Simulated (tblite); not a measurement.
# Geometry relaxation of C2H2ClCuF (charge +1)

C2H2ClCuF, charge +1, computed with GFN2-xTB geometry optimisation, gas phase (tblite 0.8.0).

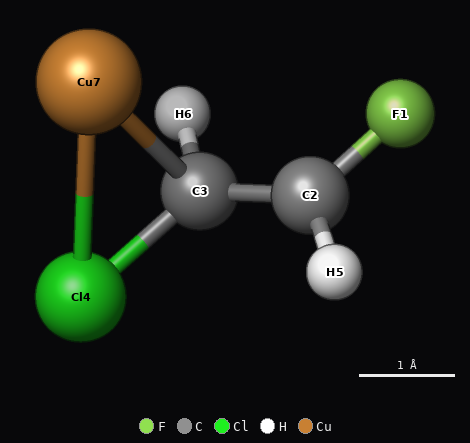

*The input geometry (ball-and-stick view, seen at a tilt; atoms are numbered from 1 in the order of the input). Sticks mark near contacts.*

Bond lengths as drawn: Cl–Cu 2.55 Å, C–C 1.35 Å, C–Cl 1.69 Å, C–Cu 2.17 Å, C–F 1.30 Å and C–H 1.09 to 1.10 Å.

Results in brief

```json
{"quantity": "outcome", "value": "converged"}
{"quantity": "total energy", "value": "−489.3870 eV"}
{"quantity": "hardware", "value": "1 CPU thread, shared host"}
{"quantity": "peak memory", "value": "0.39 GiB"}
```

The input
```
{"job": {"kind": "relax", "xc": "GFN2-xTB", "basis": "xTB"}, "charge": 1, "multiplicity": 1}
F     -1.670900     0.647000     0.164700
C     -0.678100    -0.176200     0.019900
C      0.600700     0.253100    -0.043600
Cl     1.914000    -0.796800    -0.230400
H     -0.957400    -1.243900     0.034700
H      0.812500     1.323900    -0.032100
Cu     0.796800     0.377500    -2.196900
```

The first line tells a small driver script what to run in tblite; the rest is the geometry in Å.

Command:
```bash
OMP_NUM_THREADS=1 python <driver script> task.json out
```

The program's output
```
step      E/eV     max force
  0    -488.87139    1.768
  1    -488.92868    0.705
  2    -488.95100    0.579
  3    -488.97654    0.537
  4    -488.98987    0.454
  5    -489.00150    0.338
  6    -489.00952    0.320
  7    -489.01661    0.356
  8    -489.02293    0.284
  9    -489.03033    0.262
 10    -489.04057    0.381
 11    -489.05511    0.423
 12    -489.07151    0.609
 13    -489.08644    0.626
 14    -489.10597    0.494
 15    -489.12291    0.491
 16    -489.14123    0.452
 17    -489.16340    0.565
 18    -489.19624    0.689
 19    -489.22820    0.825
 20    -489.25898    0.845
 21    -489.29151    0.880
 22    -489.29969    0.696
 23    -489.32090    0.299
 24    -489.32363    0.173
 25    -489.32546    0.159
 26    -489.33155    0.269
 27    -489.33487    0.278
 28    -489.33924    0.183
 29    -489.34112    0.109
 30    -489.34223    0.077
 31    -489.34288    0.067
 32    -489.34321    0.049
 33    -489.34333    0.023
 34    -489.34339    0.028
 35    -489.34347    0.039
 36    -489.34359    0.042
 37    -489.34376    0.036
 38    -489.34393    0.033
 39    -489.34409    0.044
 40    -489.34426    0.060
 41    -489.34448    0.073
 42    -489.34486    0.077
 43    -489.34557    0.117
 44    -489.34672    0.178
 45    -489.34796    0.183
 46    -489.34902    0.130
 47    -489.34990    0.132
 48    -489.35106    0.144
 49    -489.35384    0.292
 50    -489.35800    0.411
 51    -489.36299    0.469
 52    -489.36145    0.343
 53    -489.37124    0.105
 54    -489.37305    0.115
 55    -489.37610    0.264
 56    -489.37939    0.118
 57    -489.38150    0.090
 58    -489.38331    0.142
 59    -489.38492    0.048
 60    -489.38559    0.045
 61    -489.38602    0.057
 62    -489.38647    0.021
 63    -489.38661    0.024
 64    -489.38678    0.033
 65    -489.38683    0.027
 66    -489.38691    0.021
 67    -489.38695    0.012
 68    -489.38697    0.008
```

Trajectory as extended XYZ (Å, eV, eV/Å), 15 of the 69 frames kept, from step=0 to step=68
```
7
Properties=species:S:1:pos:R:3:forces:R:3 step=0 energy=-488.87139
F    -1.6709    0.6470    0.1647   -0.4940   0.4460   0.0470
C    -0.6781   -0.1762    0.0199    0.6380  -1.1830   0.1160
C     0.6007    0.2531   -0.0436   -1.3110   1.0180  -0.6100
Cl    1.9140   -0.7968   -0.2304    0.8870  -0.6710  -0.1870
H    -0.9574   -1.2439    0.0347    0.0020   0.5350   0.0980
H     0.8125    1.3239   -0.0321    0.1330   0.0520   0.5530
Cu    0.7968    0.3775   -2.1969    0.1450  -0.1970  -0.0160
7
Properties=species:S:1:pos:R:3:forces:R:3 step=5 energy=-489.00150
F    -1.6920    0.6430    0.1686    0.0240  -0.0610   0.0960
C    -0.6822   -0.1884    0.0385    0.1470   0.0380  -0.1630
C     0.5699    0.2935   -0.1351   -0.0540   0.0040   0.1390
Cl    1.9492   -0.8120   -0.2541   -0.2260   0.2330  -0.0930
H    -0.9737   -1.2383    0.0538    0.0440   0.1690   0.0500
H     0.8204    1.3447    0.0525   -0.0700  -0.2380   0.1110
Cu    0.8260    0.3422   -2.2080    0.1350  -0.1450  -0.1400
7
Properties=species:S:1:pos:R:3:forces:R:3 step=10 energy=-489.04057
F    -1.6998    0.6334    0.2061   -0.2180   0.1870   0.0670
C    -0.6905   -0.1768    0.0162   -0.0180   0.0750   0.2280
C     0.5472    0.3169   -0.1360    0.1590  -0.0790   0.1250
Cl    1.9211   -0.7606   -0.3174    0.0480  -0.0320  -0.1670
H    -0.9692   -1.2142    0.0685   -0.0700  -0.3190  -0.1970
H     0.8069    1.3260    0.1452   -0.0270   0.2800  -0.0590
Cu    0.9020    0.2599   -2.2663    0.1260  -0.1110   0.0020
7
Properties=species:S:1:pos:R:3:forces:R:3 step=15 energy=-489.12291
F    -1.7412    0.6519    0.3123    0.2690  -0.3220   0.0770
C    -0.7198   -0.1532    0.0778    0.0030  -0.2230   0.1460
C     0.5165    0.3398   -0.0005   -0.1840   0.2760  -0.0410
Cl    1.8650   -0.6600   -0.4994   -0.0280  -0.0090   0.2920
H    -0.9742   -1.2163   -0.0145   -0.1090   0.4730  -0.0740
H     0.7598    1.3703    0.2536   -0.0160  -0.2140  -0.0830
Cu    1.1115    0.0521   -2.4131    0.0650   0.0180  -0.3170
7
Properties=species:S:1:pos:R:3:forces:R:3 step=19 energy=-489.22820
F    -1.7723    0.5829    0.5156   -0.2590   0.2570   0.6250
C    -0.7288   -0.1449    0.2095   -0.4400   0.2240  -0.6610
C     0.4614    0.4112    0.0948    0.2080  -0.2240  -0.1520
Cl    1.7477   -0.4832   -0.6570    0.1680   0.0100   0.5410
H    -1.0391   -1.1086   -0.1431    0.1160  -0.5180   0.0210
H     0.6908    1.3942    0.4526    0.1720   0.2360   0.0470
Cu    1.4580   -0.2669   -2.7561    0.0350   0.0150  -0.4200
7
Properties=species:S:1:pos:R:3:forces:R:3 step=24 energy=-489.32363
F    -1.7863    0.5727    0.6338   -0.0010  -0.0360   0.1690
C    -0.7700   -0.1152    0.1641   -0.0130   0.0770  -0.0230
C     0.4359    0.4299    0.0982   -0.0790  -0.0780  -0.0710
Cl    1.7401   -0.4349   -0.6520    0.0650   0.0020  -0.0580
H    -1.0437   -1.1098   -0.1646   -0.0310   0.0170  -0.0660
H     0.6893    1.3913    0.5173    0.0060   0.0230  -0.0840
Cu    1.5524   -0.3493   -2.8806    0.0530  -0.0050   0.1330
7
Properties=species:S:1:pos:R:3:forces:R:3 step=29 energy=-489.34112
F    -1.7806    0.5401    0.7427    0.1080   0.0150   0.0010
C    -0.7883   -0.1061    0.1716    0.0150  -0.0420  -0.0550
C     0.4173    0.4336    0.0737    0.0180   0.0800   0.0170
Cl    1.7413   -0.4105   -0.6731   -0.1030   0.0060   0.0000
H    -1.0774   -1.0748   -0.2119   -0.0580  -0.0760   0.0050
H     0.6799    1.3923    0.4940   -0.0060   0.0100   0.0060
Cu    1.6255   -0.3900   -2.8808    0.0260   0.0070   0.0260
7
Properties=species:S:1:pos:R:3:forces:R:3 step=34 energy=-489.34339
F    -1.7677    0.5375    0.7604    0.0040   0.0100   0.0000
C    -0.7888   -0.1086    0.1675   -0.0010   0.0020   0.0100
C     0.4132    0.4398    0.0698   -0.0020   0.0020  -0.0050
Cl    1.7287   -0.4036   -0.6817    0.0130  -0.0170  -0.0030
H    -1.0887   -1.0760   -0.2168   -0.0050   0.0030   0.0170
H     0.6760    1.3955    0.4983   -0.0240  -0.0130  -0.0070
Cu    1.6450   -0.3999   -2.8812    0.0150   0.0130  -0.0130
7
Properties=species:S:1:pos:R:3:forces:R:3 step=39 energy=-489.34409
F    -1.7586    0.5475    0.7637   -0.0200  -0.0050  -0.0050
C    -0.7887   -0.1122    0.1705   -0.0120   0.0070   0.0010
C     0.4131    0.4341    0.0625    0.0020  -0.0290  -0.0010
Cl    1.7312   -0.4163   -0.6793   -0.0240   0.0210  -0.0080
H    -1.0971   -1.0797   -0.2054   -0.0070  -0.0100   0.0250
H     0.6628    1.3945    0.4868    0.0410   0.0040  -0.0140
Cu    1.6550   -0.3832   -2.8825    0.0210   0.0110   0.0020
7
Properties=species:S:1:pos:R:3:forces:R:3 step=44 energy=-489.34672
F    -1.7483    0.5827    0.7699   -0.0160  -0.0230  -0.0010
C    -0.8025   -0.1212    0.1867    0.0210  -0.0570   0.0310
C     0.4060    0.4032    0.0461   -0.0850   0.1560   0.0130
Cl    1.7169   -0.4449   -0.6961    0.0150  -0.0960   0.0030
H    -1.1355   -1.1018   -0.1306    0.0110   0.0170  -0.0080
H     0.6530    1.3820    0.4318    0.0410  -0.0150  -0.0220
Cu    1.7280   -0.3153   -2.8915    0.0140   0.0190  -0.0170
7
Properties=species:S:1:pos:R:3:forces:R:3 step=49 energy=-489.35384
F    -1.7398    0.6156    0.7842   -0.0470   0.0090   0.0430
C    -0.8170   -0.1407    0.2290   -0.0360   0.1060  -0.0460
C     0.3793    0.3814   -0.0028    0.1180  -0.2630  -0.0460
Cl    1.6815   -0.5403   -0.7053   -0.1820   0.0230  -0.0180
H    -1.1887   -1.1288   -0.0146    0.1430  -0.0040   0.0010
H     0.6597    1.3719    0.3090   -0.0180   0.1250   0.0210
Cu    1.8426   -0.1744   -2.8832    0.0230   0.0030   0.0450
7
Properties=species:S:1:pos:R:3:forces:R:3 step=53 energy=-489.37124
F    -1.7460    0.6275    0.8403    0.0720   0.0180  -0.0440
C    -0.8386   -0.1300    0.2627   -0.0310  -0.0500   0.0580
C     0.3563    0.3624   -0.0368   -0.1010  -0.0030  -0.0270
Cl    1.5680   -0.6437   -0.7668   -0.0120   0.0270  -0.0230
H    -1.1899   -1.1413    0.0830    0.0710   0.0730   0.0030
H     0.6606    1.3743    0.1898   -0.0050  -0.0720  -0.0080
Cu    2.0072   -0.0645   -2.8560    0.0060   0.0070   0.0400
7
Properties=species:S:1:pos:R:3:forces:R:3 step=58 energy=-489.38331
F    -1.6870    0.6979    0.9321    0.0400  -0.0170  -0.0260
C    -0.8708   -0.1434    0.3342    0.0940   0.0300   0.0090
C     0.2865    0.2932   -0.1499   -0.1370  -0.0200   0.0310
Cl    1.3987   -0.7869   -0.9286    0.0120   0.0660  -0.0710
H    -1.2522   -1.1575    0.3036    0.0450   0.0410  -0.0320
H     0.6152    1.3172   -0.0561   -0.0180  -0.0460   0.0000
Cu    2.3272    0.1641   -2.7190   -0.0370  -0.0540   0.0900
7
Properties=species:S:1:pos:R:3:forces:R:3 step=63 energy=-489.38661
F    -1.6652    0.6986    0.9790    0.0020  -0.0100  -0.0020
C    -0.8741   -0.1405    0.3485    0.0150   0.0040  -0.0180
C     0.2629    0.2931   -0.1782    0.0020  -0.0010   0.0150
Cl    1.3387   -0.7958   -0.9919   -0.0030   0.0010  -0.0120
H    -1.2543   -1.1529    0.3116   -0.0130  -0.0050   0.0110
H     0.6031    1.3117   -0.0910   -0.0010   0.0160  -0.0010
Cu    2.4064    0.1705   -2.6619   -0.0020  -0.0050   0.0070
7
Properties=species:S:1:pos:R:3:forces:R:3 step=68 energy=-489.38697
F    -1.6411    0.7024    1.0188    0.0000   0.0000  -0.0010
C    -0.8777   -0.1403    0.3596    0.0020   0.0000   0.0010
C     0.2440    0.2874   -0.2034   -0.0070  -0.0040  -0.0010
Cl    1.2782   -0.8089   -1.0602    0.0010  -0.0020   0.0010
H    -1.2659   -1.1506    0.3383    0.0030   0.0040   0.0000
H     0.5889    1.3060   -0.1328    0.0010   0.0000   0.0010
Cu    2.4913    0.1886   -2.6040    0.0010   0.0010  -0.0010
```

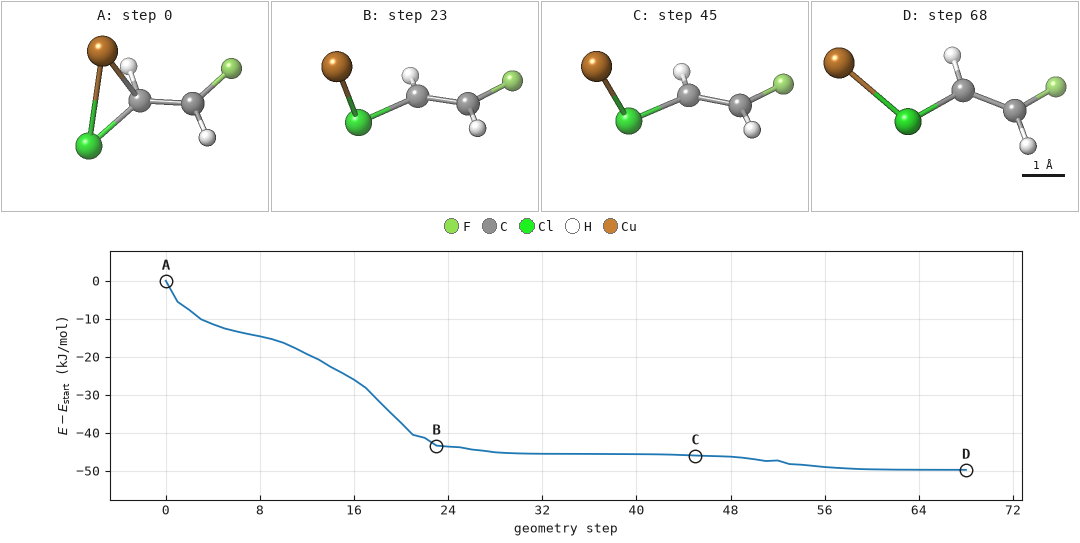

*Frames of the relaxation (ball-and-stick view, seen at a tilt) above the curves, on which the letters mark them (steps are counted from 0).*

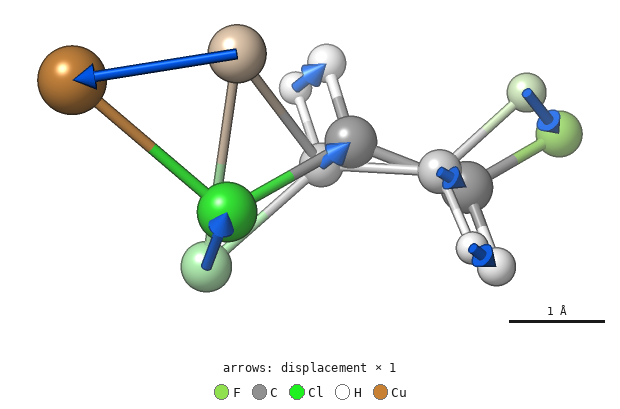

*Start (faint) and end (solid) with the displacements as blue arrows, at true length (ball-and-stick view, seen at a tilt). The two geometries are laid on each other by the best rigid fit.*

The largest move after the best rigid fit is that of Cu7, 1.78 Å. By element the largest moves are Cu 1.78 Å, Cl 0.86 Å, F 0.74 Å, H 0.48 Å, C 0.44 Å. Among the contacts that change: C3–Cu7 2.166 → 3.290 Å, Cl4–Cu7 2.548 → 2.202 Å, C3–Cl4 1.692 → 1.734 Å, C2–C3 1.350 → 1.326 Å. Bonds break: C3–Cu7 (2.17 → 3.29 Å). Among the angles that change: C3–Cl4–Cu7 57.2° → 112.9°, C2–C3–H6 119.7° → 123.2°, C3–C2–H5 123.2° → 126.6°. After 68 geometry steps the energy has fallen by 49.7 kJ/mol. The largest force component goes from 1.3 to 0.007 eV/Å. (Atoms are counted from 1 in the order of the input.)

Cost: the GFN2-xTB geometry optimisation behind this (7 atoms in its input) took 0.29 s on one thread of Arm Neoverse V1. The machine was shared with other jobs, which can slow a run.
